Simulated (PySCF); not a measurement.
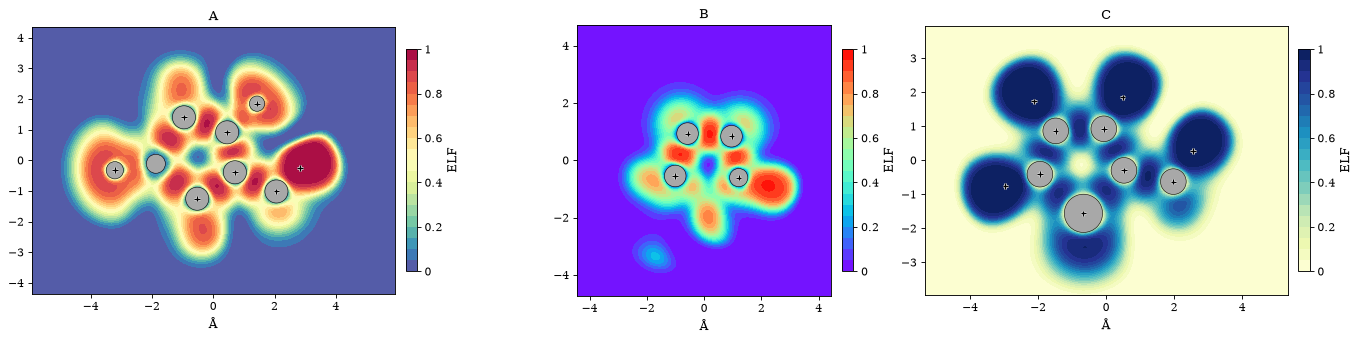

The electron localisation function of 3 systems, each on a plane through atoms (crosses mark nuclei in the plane; grey discs cover the cores).

These are results of PBE0/pcSseg-1, SCF density, gas phase, non-relativistic in PySCF 2.14.0, not measurements.

System 1: C$_{6}$H$_{8}$S (SMILES CCc1cccs1), the plane of atoms C4, C3 and S7. Geometry: GFN2-xTB, NEB image 0 of 0 to 8.

```xyz
15

C    -2.2384    0.3908    0.0761
C    -1.2565   -0.5963   -0.5582
C     0.1561   -0.2080   -0.2844
C     1.0453   -0.7846    0.5661
C     2.2968   -0.1260    0.5998
C     2.3408    0.9476   -0.2251
S     0.8554    1.1769   -1.0628
H    -3.2630    0.0859   -0.1227
H    -2.0856    1.3867   -0.3332
H    -2.0896    0.4327    1.1527
H    -1.4282   -0.6260   -1.6374
H    -1.4294   -1.5971   -0.1562
H     0.8183   -1.6580    1.1516
H     3.1219   -0.4427    1.2128
H     3.1517    1.6260   -0.4010
```

System 2: C$_{7}$H$_{10}$FOP, the plane of atoms C6, C8 and F9. Geometry: GFN2-xTB.

```xyz
20

C     3.1609   -0.3374   -0.9039
C     1.8418   -0.3138   -0.8254
P     1.0565    0.7655    0.3996
O     1.9762    1.5524    1.2240
C    -0.1746   -0.3076    1.2688
C    -1.3713   -0.2922    0.3618
C    -2.4300   -1.3348    0.4989
C    -1.3744    0.7077   -0.5126
F    -2.3734    0.8975   -1.4044
C    -0.2457    1.6826   -0.5418
H     3.6993   -0.9537   -1.6060
H     3.7440    0.2850   -0.2430
H     1.2012   -0.9110   -1.4577
H     0.2003   -1.3169    1.4497
H    -0.3975    0.1466    2.2396
H    -3.2413   -1.1500   -0.2002
H    -2.0133   -2.3231    0.3045
H    -2.8289   -1.3355    1.5127
H    -0.4851    2.6074   -0.0079
H     0.0504    1.9420   -1.5598
```

System 3: C$_{3}$H$_{10}$N$_{2}$Si, the plane of atoms C3, C4 and N5. Geometry: GFN2-xTB.

```yaml
atoms:
  - { symbol: Si, position_ang: [-1.9984, -0.4914, 0.2018] }
  - { symbol: C, position_ang: [-0.3977, -0.2254, -0.8086] }
  - { symbol: C, position_ang: [0.3137, 1.1046, -0.4705] }
  - { symbol: C, position_ang: [1.3026, 0.6891, 0.6310] }
  - { symbol: N, position_ang: [0.9843, -0.7249, 0.8546] }
  - { symbol: N, position_ang: [0.5388, -1.2621, -0.3836] }
  - { symbol: H, position_ang: [-1.7574, -0.2527, 1.6205] }
  - { symbol: H, position_ang: [-2.9830, 0.4839, -0.2919] }
  - { symbol: H, position_ang: [-2.4579, -1.8550, -0.0464] }
  - { symbol: H, position_ang: [-0.5806, -0.3220, -1.8802] }
  - { symbol: H, position_ang: [0.8448, 1.5036, -1.3374] }
  - { symbol: H, position_ang: [-0.3874, 1.8617, -0.1249] }
  - { symbol: H, position_ang: [2.3418, 0.8454, 0.3012] }
  - { symbol: H, position_ang: [1.1499, 1.2317, 1.5651] }
  - { symbol: H, position_ang: [1.7641, -1.2627, 1.2187] }
  - { symbol: H, position_ang: [1.3148, -1.3148, -1.0607] }
```

**Which map belongs to which system?**

Panel A is system 2, C$_{7}$H$_{10}$FOP: the plane holds O, C, F and H. C–C (1.33 Å): the ELF peaks at about 0.90 between the atoms (a multiple bond). Panel B is system 3, C$_{3}$H$_{10}$N$_{2}$Si: the plane holds C and N. C–N (1.47 Å): the ELF peaks at about 0.95 between the atoms, as expected for localised, covalent bonding. Panel C is system 1, C$_{6}$H$_{8}$S: the plane holds C, S and H. C–C (1.35 Å): the ELF peaks at about 0.95 between the atoms, as expected for a covalent bond.

Time and hardware: 3 timed runs behind this (PBE0/pcSseg-1 NMR shielding; inputs of 15 to 20 atoms) took 23 to 61 s of wall time each, on one thread of Arm Neoverse V1. The hosts were shared, so the times are rough.
